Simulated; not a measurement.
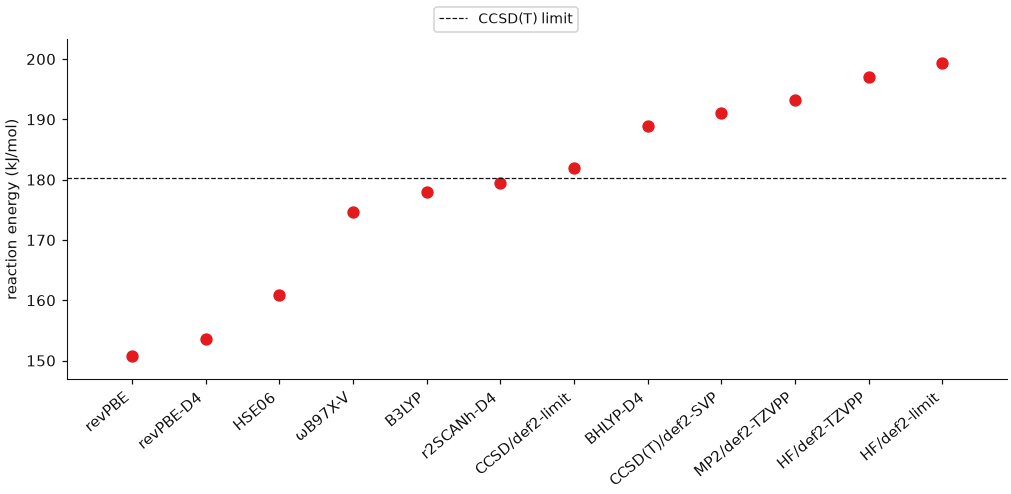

Electronic reaction energy of Al₂SiH₆O ([AlH2][O][SiH2][AlH2]) + SiH₂F₂ (F[SiH2]F) → AlSiH₃F₂ (F[SiH](F)[AlH2]) + AlSiH₅O (O[SiH2][AlH2]) (SMILES in brackets) at several levels (functionals in def2-TZVPP unless a basis is named), isolated molecules at PBE0-D4 triple-zeta geometries, minima by their frequencies, no zero-point or thermal terms. The line is frozen-core CCSD(T) at the basis limit (MP2 extrapolated from triple and quadruple zeta, plus CCSD(T) less MP2 in a smaller set). No dispersion term is added to revPBE, HSE06 and B3LYP. The distance of CCSD(T)/def2-SVP and MP2/def2-TZVPP to the limit includes basis error.

**Which level comes closest to the line (CCSD(T) limit), and which misses most?**

Closest r2SCANh-D4 (179.4 kJ/mol), against 180.3 kJ/mol; farthest revPBE (150.8 kJ/mol).

**Give the values.**

```
           level  kJ/mol  less CCSD(T) limit
          revPBE   150.8               −29.5
       revPBE-D4   153.6               −26.7
           HSE06   160.8               −19.5
         ωB97X-V   174.6                −5.7
           B3LYP   177.9                −2.3
      r2SCANh-D4   179.4                −0.9
 CCSD/def2-limit   182.0                 1.7
        BHLYP-D4   188.8                 8.5
CCSD(T)/def2-SVP   191.1                10.8
  MP2/def2-TZVPP   193.1                12.8
   HF/def2-TZVPP   197.0                16.7
   HF/def2-limit   199.4                19.1
   CCSD(T) limit   180.3                 0.0
```

Caveats: one conformer of each flexible molecule.
